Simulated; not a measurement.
# Ge2BiO2: from a guess to a relaxed structure, part 3 of 3

Where does this trial cell of Ge2BiO2 go when cell and atoms are let free?

DFT PBE, scalar-relativistic, plane waves, PAW. The steps go on from the part before.

## Step 4: Full relaxation

The end of the coarse run is made exact in the group found at a tolerance of 0.06 Å and reduced to its primitive cell.

File input.yaml:

```yaml
crystal:
  lattice:
    - [3.4241227842, 0.0, 0.0]
    - [-1.7120613921, 2.9653773168, 0.0]
    - [0.0, 0.0, 9.0323057542]
  atoms:
    - { symbol: Ge, position: [0.3333333333, 0.6666666667, 0.6335918448] }
    - { symbol: Ge, position: [0.6666666667, 0.3333333333, 0.3664081552] }
    - { symbol: Bi, position: [0.0, 0.0, 0.0] }
    - { symbol: O, position: [0.0, 0.0, 0.7199628017] }
    - { symbol: O, position: [0.0, 0.0, 0.2800371983] }
basis:
  ecutwfc: 420
kpoints:
  mp_grid: { grid: [12, 12, 4] }
hamiltonian:
  xc: pbe
scf:
  occupations: { method: gaussian, width: 0.1 }
output:
  forces: true
  stress: true
  eigenvalues: true
relax:
  adjacent_minimum: "off"
  f_tol: 0.01
  max_steps: 80
  cell: { stress_tol: 0.05 }
```

Started as:

```sh
$ dft run input.yaml --threads 1 --pin off --max-ram 2560MiB --backend cpu --events-out ev --progress --plain --runs-dir out
```

The log of the run:

```text
Warning: RAYON_NUM_THREADS=1 ignored (pool sized by the plan → 1); use --threads N
Engine: dft, x86_64-unknown-linux-gnu
Pseudopotentials: kind: paw
Pseudopotential: Ge, paw, valence charge 14, recommended cutoff 420 eV (normal), Ge.paw
Pseudopotential: Bi, paw, valence charge 15, recommended cutoff 420 eV (normal), Bi.paw
Pseudopotential: O, paw, valence charge 6, recommended cutoff 420 eV (normal), O.paw
Functional definition: PBE
  parameter kappa = 0.804
  parameter beta = 0.06672455060314922
  exchange = pbe_x(kappa = kappa, mu = beta*pi^2/3)
  correlation = pbe_c(beta = beta)
Crystal: 5 atoms, lattice volume = 91.712 Å³
Basis set: ecut = 420 eV, 1783 PW (Γ), exchange–correlation on 48×48×128 points (8 copies of the dense FFT grid, shifted against one another)
Bands: 33, of which v1, the nominal top of the filled ones, is band 28 counted from 1 (27 counted from 0)
Symmetry: 12 space group operations
Space group: P-3m1 (ITA 164), of the structure as read, at distance tolerance 4.5e-5 Å
k-points: 69 of 576
Non-local potential: Ge, projectors of the file, l = 0: 2, l = 1: 2, l = 2: 3, l = 3: 1
Non-local potential: Bi, projectors of the file, l = 0: 2, l = 1: 2, l = 2: 2, l = 3: 2
Non-local potential: O, projectors of the file, l = 0: 2, l = 1: 2, l = 2: 1
PAW form: soft (Blöchl's): semilocal exchange-correlation on the pseudo side does not see the compensation charge
PAW one-centre angular grid: Ge, 590 points (default); XC on 64 Gauss nodes
PAW one-centre angular grid: Bi, 590 points (default); XC on 64 Gauss nodes
PAW one-centre angular grid: O, 110 points (default); XC on 64 Gauss nodes
Initial density: superposition of atomic densities (neutral atoms: chi_scale 0, normalization atom), corrected by the library's trained network
Initial wavefunctions: pseudopotential atomic-orbital guess
Functional: x = pbe(κ = 0.804, μ = 0.2195149727645171), c = pbe(β = 0.06672455060314922)
SCF iter   1: F=—  HF=-22119.154173 eV  |F-HF|=—  |Δ(HF+E_count)|=         —  Δρ=8.65e-3  dr2=8.03e-2  ethr=1.77e-3  ⟨swp⟩=5.8  Hψ=9023  notcnv=0
preconditioner: auto → Kerker (q_TF=auto, 2.505 Å⁻¹)  [metal: Δε(μ)=0.016 eV  Ē_g=19.458 eV  σ=0.100 eV  W_gap=0.09  n_scr=24 (ndim 8)  ℏωp=28.8 eV  f_vac=0.008  D(μ)=1.63/eV (n_scr^D=4)]
SCF iter   2: F=—  HF=-22119.141606 eV  |F-HF|=—  |Δ(HF+E_count)|=   1.26e-2  Δρ=3.90e-3  dr2=2.14e-2  ethr=1.46e-4  ⟨swp⟩=1.0  Hψ=2829  notcnv=0
SCF iter   3: F=—  HF=-22119.138404 eV  |F-HF|=—  |Δ(HF+E_count)|=   3.20e-3  Δρ=1.21e-3  dr2=2.11e-3  ethr=3.89e-5  ⟨swp⟩=2.9  Hψ=4293  notcnv=0
SCF iter   4: F=—  HF=-22119.137914 eV  |F-HF|=—  |Δ(HF+E_count)|=   4.90e-4  Δρ=5.23e-4  dr2=5.71e-4  ethr=3.83e-6  ⟨swp⟩=2.0  Hψ=3945  notcnv=0
SCF iter   5: F=—  HF=-22119.137756 eV  |F-HF|=—  |Δ(HF+E_count)|=   1.58e-4  Δρ=2.10e-4  dr2=6.17e-5  ethr=1.04e-6  ⟨swp⟩=2.0  Hψ=3209  notcnv=0
SCF iter   6: F=—  HF=-22119.137696 eV  |F-HF|=—  |Δ(HF+E_count)|=   6.08e-5  Δρ=6.23e-5  dr2=1.04e-5  ethr=1.12e-7  ⟨swp⟩=2.0  Hψ=4031  notcnv=0  defer=5
SCF iter   7: F=—  HF=-22119.137696 eV  |F-HF|=—  |Δ(HF+E_count)|=   5.92e-7  Δρ=2.12e-5  dr2=1.91e-6  ethr=1.89e-8  ⟨swp⟩=2.0  Hψ=4028  notcnv=0  defer=5
SCF iter   8: F=—  HF=-22119.137696 eV  |F-HF|=—  |Δ(HF+E_count)|=   1.44e-7  Δρ=8.92e-6  dr2=1.54e-7  ethr=3.48e-9  ⟨swp⟩=2.0  Hψ=2794  notcnv=0  defer=5
SCF iter   9: F=-22119.137696 eV  HF=-22119.137696 eV  |F-HF|=4.65e-9  |Δ(HF+E_count)|=   1.71e-8  Δρ=2.16e-6  dr2=8.27e-9  ethr=1.82e-10  ⟨swp⟩=7.8  Hψ=9339  notcnv=0
SCF 1 converged in 9 iterations: F = -22119.137696 eV  dr2 = 8.27e-9
relax step   1: F+E_penalty+E_count = -22119.13769632 eV  Δ(F+E_penalty+E_count) = +0.000e0 eV  max|allowed force component| = 1.186e-1 eV/Å  Δτ_max = 0.0000 Å  P = -0.363 GPa  Ω = 91.712 Å³  (9 SCF iters, dr2 threshold 1.00e-7 eV, accepted)
Crystal: 5 atoms, lattice volume = 90.313 Å³
Basis set: ecut = 420 eV, 1747 PW (Γ), exchange–correlation on 48×48×128 points (8 copies of the dense FFT grid, shifted against one another)
Initial density: handed on by an earlier stage of this run
Initial wavefunctions: those handed on with the density
iter 1 solved again at ethr=4.83e-5 eV; its pass at ethr=3.10e-3 eV (dr2=2.65e-2 eV) is discarded
SCF iter   1: F=—  HF=-22119.149997 eV  |F-HF|=—  |Δ(HF+E_count)|=         —  Δρ=5.11e-3  dr2=2.65e-2  ethr=4.83e-5  ⟨swp⟩=1.0  Hψ=11521  notcnv=0
preconditioner: auto → Kerker (q_TF=auto, 2.512 Å⁻¹)  [metal: Δε(μ)=0.015 eV  Ē_g=19.507 eV  σ=0.100 eV  W_gap=0.08  n_scr=24 (ndim 8)  ℏωp=29.0 eV  f_vac=0.009  D(μ)=2.02/eV (n_scr^D=4)]
SCF iter   2: F=—  HF=-22119.146126 eV  |F-HF|=—  |Δ(HF+E_count)|=   3.87e-3  Δρ=2.54e-3  dr2=8.71e-3  ethr=4.82e-5  ⟨swp⟩=1.0  Hψ=2278  notcnv=0
SCF iter   3: F=—  HF=-22119.144538 eV  |F-HF|=—  |Δ(HF+E_count)|=   1.59e-3  Δρ=4.61e-4  dr2=4.33e-4  ethr=1.58e-5  ⟨swp⟩=2.6  Hψ=3807  notcnv=0
SCF iter   4: F=—  HF=-22119.144437 eV  |F-HF|=—  |Δ(HF+E_count)|=   1.01e-4  Δρ=2.08e-4  dr2=5.83e-5  ethr=7.88e-7  ⟨swp⟩=2.0  Hψ=4078  notcnv=0
SCF iter   5: F=—  HF=-22119.144401 eV  |F-HF|=—  |Δ(HF+E_count)|=   3.65e-5  Δρ=8.71e-5  dr2=9.39e-6  ethr=1.06e-7  ⟨swp⟩=2.0  Hψ=4174  notcnv=0
SCF iter   6: F=—  HF=-22119.144401 eV  |F-HF|=—  |Δ(HF+E_count)|=   6.29e-7  Δρ=2.26e-5  dr2=9.59e-7  ethr=1.71e-8  ⟨swp⟩=2.5  Hψ=3631  notcnv=0
SCF iter   7: F=-22119.144402 eV  HF=-22119.144402 eV  |F-HF|=3.43e-8  |Δ(HF+E_count)|=   2.12e-7  Δρ=6.63e-6  dr2=1.34e-7  ethr=9.09e-10  ⟨swp⟩=5.1  Hψ=8780  notcnv=0
SCF 2 converged in 7 iterations: F = -22119.144402 eV  dr2 = 1.34e-7
relax step   2: F+E_penalty+E_count = -22119.14440160 eV  Δ(F+E_penalty+E_count) = -6.705e-3 eV  max|allowed force component| = 1.271e-1 eV/Å  Δτ_max = 0.0507 Å  P = +0.050 GPa  Ω = 90.313 Å³  energy of the carried Pulay correction = +2.419e-3 eV  (7 SCF iters, dr2 threshold 5.00e-7 eV, accepted)
Crystal: 5 atoms, lattice volume = 90.902 Å³
iter 1 solved again at ethr=3.31e-6 eV; its pass at ethr=3.10e-3 eV (dr2=1.82e-3 eV) is discarded
SCF iter   1: F=—  HF=-22119.147579 eV  |F-HF|=—  |Δ(HF+E_count)|=         —  Δρ=1.77e-3  dr2=1.84e-3  ethr=3.31e-6  ⟨swp⟩=2.0  Hψ=11301  notcnv=0
preconditioner: auto → Kerker (q_TF=auto, 2.509 Å⁻¹)  [metal: Δε(μ)=0.046 eV  Ē_g=19.520 eV  σ=0.100 eV  W_gap=0.25  n_scr=24 (ndim 8)  ℏωp=28.9 eV  f_vac=0.008  D(μ)=2.20/eV (n_scr^D=6)]
SCF iter   2: F=—  HF=-22119.147430 eV  |F-HF|=—  |Δ(HF+E_count)|=   1.49e-4  Δρ=8.97e-4  dr2=4.75e-4  ethr=3.31e-6  ⟨swp⟩=1.0  Hψ=2277  notcnv=0
SCF iter   3: F=—  HF=-22119.147378 eV  |F-HF|=—  |Δ(HF+E_count)|=   5.21e-5  Δρ=1.80e-4  dr2=3.39e-5  ethr=8.64e-7  ⟨swp⟩=2.9  Hψ=4199  notcnv=0
SCF iter   4: F=—  HF=-22119.147374 eV  |F-HF|=—  |Δ(HF+E_count)|=   3.19e-6  Δρ=7.56e-5  dr2=9.79e-6  ethr=6.16e-8  ⟨swp⟩=2.0  Hψ=4126  notcnv=0
SCF iter   5: F=—  HF=-22119.147374 eV  |F-HF|=—  |Δ(HF+E_count)|=   8.66e-7  Δρ=2.51e-5  dr2=1.85e-6  ethr=1.78e-8  ⟨swp⟩=2.0  Hψ=3849  notcnv=0
SCF iter   6: F=-22119.147373 eV  HF=-22119.147374 eV  |F-HF|=1.76e-7  |Δ(HF+E_count)|=   5.23e-8  Δρ=6.92e-6  dr2=2.34e-7  ethr=9.09e-10  ⟨swp⟩=5.1  Hψ=8720  notcnv=0
SCF 3 converged in 6 iterations: F = -22119.147373 eV  dr2 = 2.34e-7
relax step   3: F+E_penalty+E_count = -22119.14737342 eV  Δ(F+E_penalty+E_count) = -2.972e-3 eV  max|allowed force component| = 1.571e-2 eV/Å  Δτ_max = 0.0198 Å  P = -0.074 GPa  Ω = 90.902 Å³  energy of the carried Pulay correction = +1.397e-3 eV  (6 SCF iters, dr2 threshold 5.00e-7 eV, accepted)
[... 11 lines left out ...]
relax step   4: F+E_penalty+E_count = -22119.14762689 eV  Δ(F+E_penalty+E_count) = -2.535e-4 eV  max|allowed force component| = 5.822e-3 eV/Å  Δτ_max = 0.0023 Å  P = +0.040 GPa  Ω = 90.835 Å³  energy of the carried Pulay correction = +1.513e-3 eV  (6 SCF iters, dr2 threshold 5.33e-8 eV, accepted)
[... 11 lines left out ...]
relax step   5: F+E_penalty+E_count = -22119.14741156 eV  Δ(F+E_penalty+E_count) = +2.153e-4 eV  max|allowed force component| = 9.011e-3 eV/Å  Δτ_max = 0.0041 Å  P = -0.071 GPa  Ω = 90.945 Å³  energy of the carried Pulay correction = +1.322e-3 eV  (7 SCF iters, dr2 threshold 8.71e-9 eV, rejected (line search))
[... 13 lines left out ...]
relax step   6: F+E_penalty+E_count = -22119.14759688 eV  Δ(F+E_penalty+E_count) = +3.001e-5 eV  max|allowed force component| = 6.179e-4 eV/Å  Δτ_max = 0.0019 Å  P = +0.001 GPa  Ω = 90.865 Å³  energy of the carried Pulay correction = +1.461e-3 eV  (9 SCF iters, accepted)
Initial wavefunctions: pseudopotential atomic-orbital guess (no wavefunctions were taken with the density)
iter 1 solved again at ethr=1.20e-7 eV; its pass at ethr=3.10e-3 eV (dr2=6.61e-5 eV) is discarded
SCF iter   1: F=—  HF=-22119.145636 eV  |F-HF|=—  |Δ(HF+E_count)|=         —  Δρ=2.87e-4  dr2=2.16e-6  ethr=1.20e-7  ⟨swp⟩=3.1  Hψ=15170  notcnv=0
preconditioner: auto → Kerker (q_TF=auto, 2.509 Å⁻¹)  [metal: Δε(μ)=0.047 eV  Ē_g=19.517 eV  σ=0.100 eV  W_gap=0.26  n_scr=24 (ndim 8)  ℏωp=28.9 eV  f_vac=0.008  D(μ)=2.18/eV (n_scr^D=6)]
SCF iter   2: F=—  HF=-22119.146351 eV  |F-HF|=—  |Δ(HF+E_count)|=   7.15e-4  Δρ=1.46e-4  dr2=5.51e-7  ethr=3.92e-9  ⟨swp⟩=2.1  Hψ=3825  notcnv=0
SCF iter   3: F=—  HF=-22119.146606 eV  |F-HF|=—  |Δ(HF+E_count)|=   2.56e-4  Δρ=4.40e-6  dr2=5.32e-9  ethr=1.00e-9  ⟨swp⟩=2.0  Hψ=3149  notcnv=0
SCF iter   4: F=—  HF=-22119.146606 eV  |F-HF|=—  |Δ(HF+E_count)|=   1.33e-7  Δρ=1.37e-6  dr2=1.49e-9  ethr=9.67e-12  ⟨swp⟩=2.1  Hψ=4169  notcnv=0
SCF iter   5: F=—  HF=-22119.146606 eV  |F-HF|=—  |Δ(HF+E_count)|=  4.00e-10  Δρ=5.40e-7  dr2=4.78e-10  ethr=2.70e-12  ⟨swp⟩=2.0  Hψ=4064  notcnv=0
SCF iter   6: F=—  HF=-22119.146606 eV  |F-HF|=—  |Δ(HF+E_count)|=  2.26e-10  Δρ=2.77e-7  dr2=1.59e-10  ethr=1.00e-12  ⟨swp⟩=2.4  Hψ=2882  notcnv=0
SCF iter   7: F=-22119.146606 eV  HF=-22119.146606 eV  |F-HF|=1.82e-11  |Δ(HF+E_count)|=  5.82e-11  Δρ=1.15e-7  dr2=2.39e-11  ethr=1.00e-12  ⟨swp⟩=3.7  Hψ=8503  notcnv=0
SCF 7 converged in 7 iterations: F = -22119.146606 eV  dr2 = 2.39e-11
relax step   7: F+E_penalty+E_count = -22119.14660643 eV  Δ(F+E_penalty+E_count) = +9.904e-4 eV  max|allowed force component| = 5.709e-4 eV/Å  Δτ_max = 0.0000 Å  P = -0.016 GPa  Ω = 90.865 Å³  stress off target by 4.69e-2 GPa  SCF on the basis re-selected at this cell (its energy is not comparable with the rows above)  (7 SCF iters)
basis re-selected at this cell: Δ(F+E_penalty+E_count) = +9.904e-4 eV, ΔP = -0.017 GPa vs the last step (what re-selecting the basis moved, of the pressure what is left beyond the Pulay correction that the steps carried, after the strain that the cell walked since its last selection, with what the two solves' SCF thresholds leave and, on support functions, any second-order correction that the steps lacked; it is no measure of the basis error at this ecutwfc). This SCF's stress stands 4.69e-2 GPa from its target on what of the cell is left free (relax.cell.stress_tol is 5.00e-2 GPa) and its largest allowed force component is 5.71e-4 eV/Å (relax.f_tol is 1.00e-2 eV/Å): within both
SCF converged after 7 iterations
Free energy (F): -22119.146606 eV
Harris-Foulkes:  -22119.146606 eV  (|F-HF|=1.82e-11)
Internal energy: -22119.135723 eV  (E = F + TS)
E sigma→0 (E₀):  -22119.141165 eV
Entropy (-TS):   -0.010883 eV (-2.177 meV/atom)
Fermi energy:    10.198846 eV
--- Per-component energies (eV) ---
  E_band       = -386.453451
  E_kinetic    = 867.417726
  E_local      = -7015.121245  (includes V_loc(G=0)·N_el)
  E_nonlocal   = 1486.727543
  E_hartree    = 2850.636775
  E_xc         = -448.892782
  E_vxc        = -459.823230  (∫ρ·V_xc dr)
  E_paw        = -15009.489677  (= ΣΔE_a)
  E_vpaw       = -966.932742  (= ΣTr[D̂ρ^β])
  E_aug_tail   = 0.004793  (compensation charges beyond the density's cutoff)
  E_ewald      = -4850.418855
  E_smearing   = -0.010883  (= −TS)
  E_closure    = -0.000000  (closes the sum)
  Σ components = -22119.146606   (vs F -22119.146606, Δ=0.00e0)
--- Forces (eV/Å), atoms counted from 1 ---
  atom   1  Ge     0.00000000     0.00000000    -0.00057093
  atom   2  Ge    -0.00000000    -0.00000000     0.00057093
  atom   3  Bi    -0.00000000    -0.00000000     0.00000000
  atom   4  O     -0.00000000    -0.00000000    -0.00027515
  atom   5  O      0.00000000     0.00000000     0.00027515
  max |Σ_I F_I| component: 1.11e-16 eV/Å
--- Stress (GPa, compression-positive) ---
       -0.046937      -0.000000       0.000000
        0.000000      -0.046937      -0.000000
        0.000000      -0.000000       0.046809
  P = ⅓ Tr σ = -0.0157 GPa (-0.157 kbar)
--- Band table (eV; the first three rows and the last of 69) ---
  k-point 0: bands = ["-15.4769", "-15.4769", "-15.4740", "-15.4740", "-15.4238", "-15.4123", "-15.4108", "-15.4108", "-15.3893", "-15.3893", "-13.3158", "-13.1341", "-13.1341", "-13.1258", "-13.1258", "-10.0446", "-9.9717", "-2.7534", "0.2068", "2.8775", "5.3569", "5.3569", "5.4050", "5.4050", "5.6433", "6.7736", "9.4804", "10.7262", "13.9539", "13.9539", "14.4474", "15.2327", "15.2327"]
  k-point 1: bands = ["-15.4769", "-15.4769", "-15.4740", "-15.4740", "-15.4238", "-15.4123", "-15.4108", "-15.4108", "-15.3893", "-15.3893", "-13.3157", "-13.1342", "-13.1342", "-13.1258", "-13.1258", "-10.0534", "-9.9634", "-2.7306", "0.0990", "3.1076", "5.3288", "5.3631", "5.3631", "5.3981", "5.3981", "6.9960", "9.3585", "10.8490", "13.9474", "13.9474", "14.2004", "15.2935", "15.2935"]
  k-point 2: bands = ["-15.4769", "-15.4769", "-15.4740", "-15.4740", "-15.4238", "-15.4122", "-15.4108", "-15.4108", "-15.3893", "-15.3893", "-13.3155", "-13.1341", "-13.1341", "-13.1258", "-13.1258", "-10.0607", "-9.9565", "-2.7069", "-0.0010", "3.3719", "5.0210", "5.3760", "5.3760", "5.3856", "5.3856", "7.1764", "9.2420", "10.9665", "13.9412", "13.9412", "13.9734", "15.4075", "15.4075"]
  k-point 68: bands = ["-15.5164", "-15.4997", "-15.4533", "-15.4533", "-15.4350", "-15.4177", "-15.4177", "-15.3997", "-15.3785", "-15.3785", "-13.1958", "-13.1958", "-13.1923", "-13.0345", "-13.0345", "-9.2733", "-9.2105", "0.2710", "0.6853", "0.6853", "3.1763", "3.1763", "4.2514", "5.8468", "7.0503", "7.0503", "7.5188", "7.5188", "10.6876", "11.9394", "11.9394", "13.8231", "14.4481"]
--- Relaxed structure (6 steps of the walk, 5 accepted, 1 SCFs on fresh bases) ---
  F+E_penalty+E_count = -22119.14660643 eV   max|allowed force component| = 5.709e-4 eV/Å   (the final SCF, on the basis selected at the relaxed cell)
  cell:  # Å, volume = 90.8652 Å³
    - [3.389650300068, 7.799125388277267e-34, 2.4055057950691653e-19]
    - [-1.694825150034, 2.935523269804433, -1.202752897534591e-19]
    - [6.345351847428107e-19, -1.1315086887650867e-32, 9.131811907303316]
  atoms:
    - { symbol: Ge, position: [0.33333333333333337, 0.6666666666666669, 0.630240738013133] }
    - { symbol: Ge, position: [0.6666666666666669, 0.3333333333333334, 0.3697592619868674] }
    - { symbol: Bi, position: [-3.333501377731355e-34, 1.3855405599661701e-34, 3.0729225040596805e-19] }
    - { symbol: O, position: [-1.564212038274557e-19, -1.7665642139568666e-33, 0.7191616267681475] }
    - { symbol: O, position: [1.564212038274558e-19, 1.0045169059754732e-33, 0.28083837323185273] }
```

Wall time 2.7 min (1 thread of Intel Xeon at 2.50GHz (Skylake/Cascade Lake), shared host); peak memory 0.51 GiB.

The steps of the relaxation:

```
step  E - E(step 1) (eV/cell)  largest force component (eV/Å)  pressure (GPa)  volume (Å³)
   1                   0.0000                          0.1186           -0.36        91.71
   2                  -0.0067                          0.1271            0.05        90.31
   3                  -0.0097                          0.0157           -0.07        90.90
   4                  -0.0099                          0.0058            0.04        90.83
   5                  -0.0097                          0.0090           -0.07        90.94
   6                  -0.0099                          0.0006            0.00        90.87
   7                  -0.0089                          0.0006           -0.02        90.87
```

Step 1 is the start. Step 7 repeats the geometry before it on a plane-wave basis chosen anew for that cell, so its energy need not be comparable with the rows above. Step 5 was tried and not accepted.

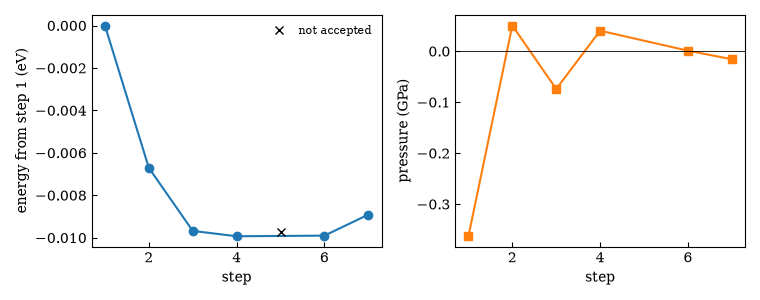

Energy and pressure along the relaxation.

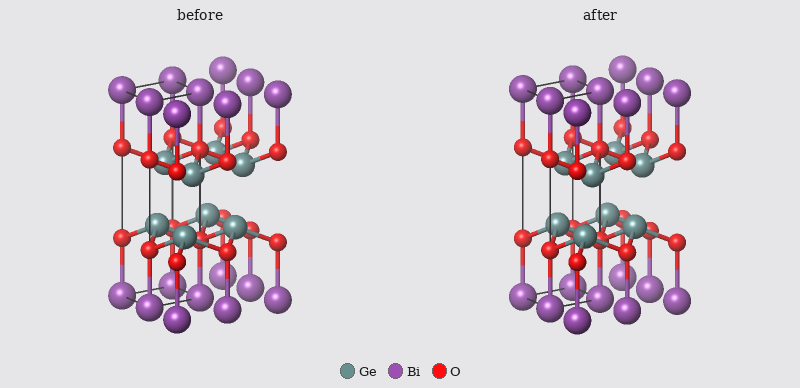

The structure before (left) and after (right) the relaxation, drawn at the same scale.

|  | before | after | change |
| --- | --- | --- | --- |
| a (Å) | 3.424 | 3.390 | -1.0 % |
| b (Å) | 3.424 | 3.390 | -1.0 % |
| c (Å) | 9.032 | 9.132 | +1.1 % |
| volume (Å³/atom) | 18.34 | 18.17 | -0.9 % |
| shortest distance (Å) | 2.125 | 2.119 | -0.3 % |
| space group (0.01 Å) | P-3m1 | P-3m1 | same |

Forces and stress were held to the start's 12 operations: a distortion of lower symmetry was not tested.

## Step 5: What came out

The summary covers parts 1 to 3. Changes of volume or cell count from the first structure of part 1.

```
                                                              quantity                                                                       value
                                symmetry at the end (tolerance 0.05 Å)                                                 space group P-3m1 (No. 164)
                                                     conventional cell  a = 3.390 Å, b = 3.390 Å, c = 9.132 Å, α = 90.00°, β = 90.00°, γ = 120.00°
                                                                volume                                                               18.17 Å³/atom
energy over the elements (uncorrected; H, N, O, F and Cl as molecules)                                                               -0.54 eV/atom
                                                       gap on the mesh                                                                none (metal)
```

In words: The space group P-3m1 (No. 164) is kept, and the volume per atom shrinks by 7.1 % from the first guess. A negative formation energy is needed for stability but isn't enough; other structures and compounds were not set against it here. No finished test with a distortion of lower symmetry is shown, so the end may be a saddle point. The runs treat Bi without spin-orbit coupling. Spin polarisation is off in the runs that give these values; a magnetic solution could lie lower.
